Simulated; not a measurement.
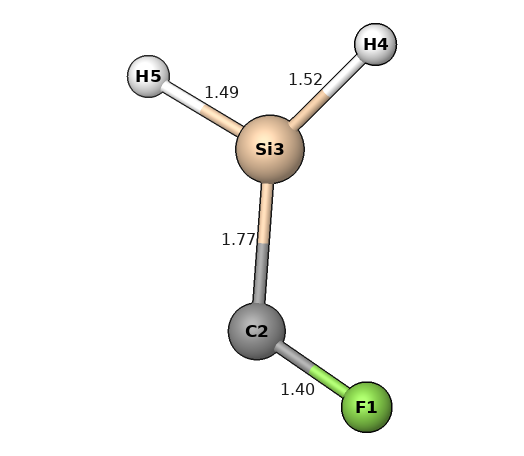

The numbers beside the sticks are distances in Å. Sticks don't show bond order. Charge −1, singlet. Computed geometry: PBE0-D4/def2-TZVPD optimisation. No frequency run is at hand to confirm it as a minimum.

Question: Which of the marked bonds are single, double, triple or aromatic?

Answer: F1–C2 single; C2–Si3 double; Si3–H4 single; Si3–H5 single. This is one Lewis structure.

Question: Give the structure as SMILES.

Answer: F[C-]=[SiH2]

The PBE0-D4/def2-TZVPD relaxation behind this (5 atoms in its input) took 17 s on 2 threads of Arm Neoverse V1. The host was shared, and the program was a development build.
